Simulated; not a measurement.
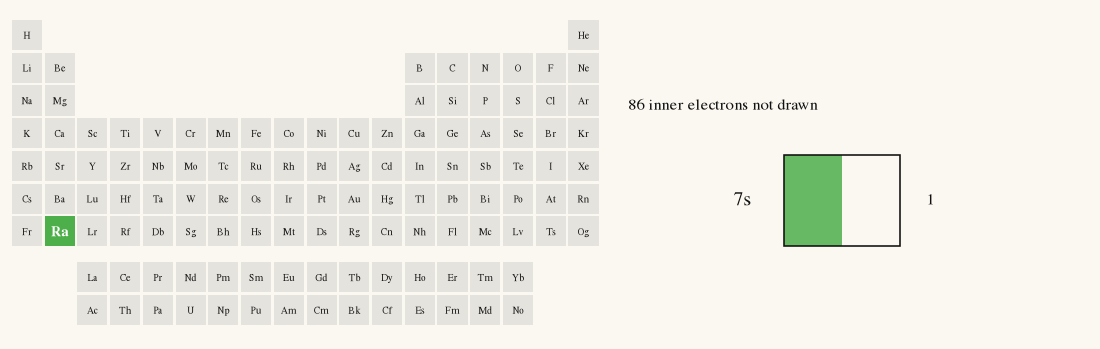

Figure 1. Left, the place of radium in the periodic table; right, the outer shells as the input fills them: a box for each of the 2l + 1 orbitals, shaded by the share of the shell that is filled, with the electron count at the right.

# Atomic calculation for Ra⁺

Ra⁺, configuration [Rn] 7s1. Level asked for: scalar-relativistic Kohn-Sham, SCAN, spin-polarised, spherical densities, finite nucleus (a radial solver).

### The input
```
Z 88
configuration [Rn] 7s1
relativity scalar-relativistic
functional scan,scan
spin polarised
nucleus finite rms 5.7211 fm
c 137.035999084
threshold 0.001
max_iterations 83
```

Energies in input and log are in hartree, lengths in bohr (the nuclear radius in fm).

Launched within a batch (the task file carries these settings):
```bash
python <driver script> task.json out
```

### Log
```
1s      1   1.0000       -3839.49800623
2s      1   1.0000        -711.03020967
2p      1   3.0000        -602.05677147
3s      1   1.0000        -177.98633332
3p      1   3.0000        -147.14265163
3d      1   5.0000        -118.01885927
4s      1   1.0000         -45.23903885
4p      1   3.0000         -35.02835615
4d      1   5.0000         -23.97676419
4f      1   7.0000         -11.99283680
6p      1   3.0000          -1.09870226
7s      1   1.0000          -0.42783074
1s      2   1.0000       -3839.49780065
2s      2   1.0000        -711.03007290
2p      2   3.0000        -602.05662469
3s      2   1.0000        -177.98624864
3p      2   3.0000        -147.14254855
3d      2   5.0000        -118.01872529
4s      2   1.0000         -45.23894318
4p      2   3.0000         -35.02825226
4d      2   5.0000         -23.97658823
4f      2   7.0000         -11.99257150
5s      2   1.0000         -10.03271653
5p      2   3.0000          -6.88179531
5d      2   5.0000          -3.37989674
6s      2   1.0000          -1.84837856
6p      2   3.0000          -1.09745521
7s      2   0.0000          -0.55212928
Etot None
Ekin 2.7628180850615285e+53
Encl -2.84714769563082e+52
Eh 6.531684556100599e+101
Exc None
err None
it 2
```

### What the run reported

- outcome: not converged
- kinetic energy: 276281808506152854062105779583360922576020218344112128.0000 hartree
- electron–nucleus energy: −28471476956308199325167341601422496248601558776807424.0000 hartree
- Hartree energy: 653168455610059902208572155034897647403047380357371736204319854955347347561859083841747983542014443520.0000 hartree
- SCF iterations: 2
- hardware: 1 thread of Arm Neoverse N1, 77 GiB of memory available, shared host

### Diagnosis

A numerical setting was moved from its usual value: convergence threshold tolx = 0.001. The run did not meet its convergence test in 2 iterations, so its last values are not results.

Run time: the run behind this lasted 0.11 s of wall time on one thread of Arm Neoverse N1. The machine was shared with other jobs.
